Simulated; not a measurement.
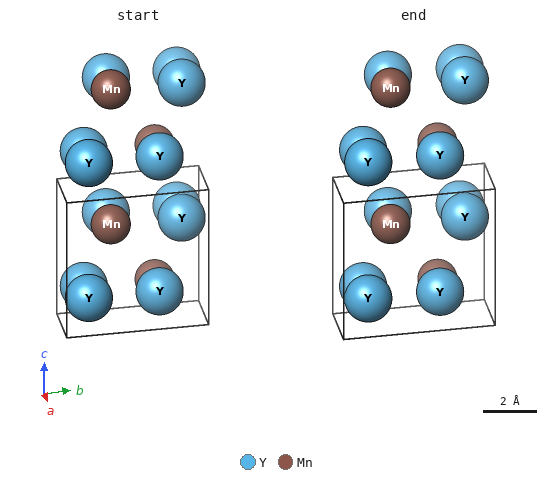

The structure of crystalline Y$_{3}$Mn (built on the Ni3Sn (D0_19)_194 type) (coarse preliminary run) before (left) and after (right) a relaxation, at one scale.

A spheres-only model of the cell of the calculation, repeated 1 × 1 × 2 with one cell outlined, seen from a free direction.

Case: Ni3Sn (D0_19) type (P6_3/mmc, No. 194).

Theory: DFT PBE, scalar-relativistic, plane waves, PAW.

The input:
```yaml
crystal:
  lattice:
    - [6.4784936035, 0.0, 0.0]
    - [-3.2392468018, 5.6105400389, 0.0]
    - [0.0, 0.0, 5.1999906986]
  atoms:
    - { symbol: "Y", position: [0.833, 0.666, 0.25], spin: -0.35 }
    - { symbol: "Y", position: [0.167, 0.833, 0.75], spin: -0.35 }
    - { symbol: "Y", position: [0.334, 0.167, 0.25], spin: -0.35 }
    - { symbol: "Y", position: [0.167, 0.334, 0.75], spin: -0.35 }
    - { symbol: "Y", position: [0.833, 0.167, 0.25], spin: -0.35 }
    - { symbol: "Y", position: [0.666, 0.833, 0.75], spin: -0.35 }
    - { symbol: Mn, position: [0.3333333333, 0.6666666667, 0.25], spin: 3.82 }
    - { symbol: Mn, position: [0.6666666667, 0.3333333333, 0.75], spin: 3.82 }
basis:
  ecutwfc: 420
kpoints:
  mp_grid: { grid: [3, 3, 4] }
hamiltonian:
  xc: pbe
scf:
  occupations: { method: gaussian, width: 0.1 }
  lower_state_search: "off"
output:
  forces: true
  stress: true
  eigenvalues: true
  populations: true
magnetization:
  spin_polarized: true
relax:
  adjacent_minimum: "off"
  f_tol: 0.04
  max_steps: 70
  cell: { stress_tol: 0.4 }
```

Command:
```bash
dft run input.yaml --threads 1 --pin off --max-ram 2560MiB --backend cpu --events-out ev --progress --plain --runs-dir out
```

### What changed between the two?

The largest moves relative to the cell, 0.100 Å, are those of Y1, Y2, Y3, Y4, Y5 and Y6. Y1 goes along [−1 −2 0]. Mn stays in place. The volume changes by +15.6 %, with a = b 6.478 → 6.929 Å (+6.9 %), c 5.200 → 5.254 Å (+1.0 %). Near-neighbour distances that change, for instance: Y1–Y3 3.246 → 3.644 Å, Y1–Mn7 3.239 → 3.466 Å, Y1–Y2 3.205 → 3.365 Å, Y1–Y3 (another image) 3.233 → 3.285 Å. The space group stays P6_3/mmc (No. 194). After 3 accepted moves (4 points after the start) the energy has fallen by 131 meV per atom. The largest force component goes from 1.1 to 0.013 eV/Å. Pressure: 8.48 GPa at the start and 0.14 GPa at the end. At 1 point the geometry stayed and the basis and grid were re-selected for the new cell (energy shift of 0.4 meV per atom at most each time).

Timing: the PBE cell relaxation behind this (8 atoms in its input) took 2.1 min of wall time on one thread of Intel Xeon Platinum 8259CL (Skylake/Cascade Lake), with a peak memory of 0.67 GiB. The host was shared, so the time is rough. The program was a development build.
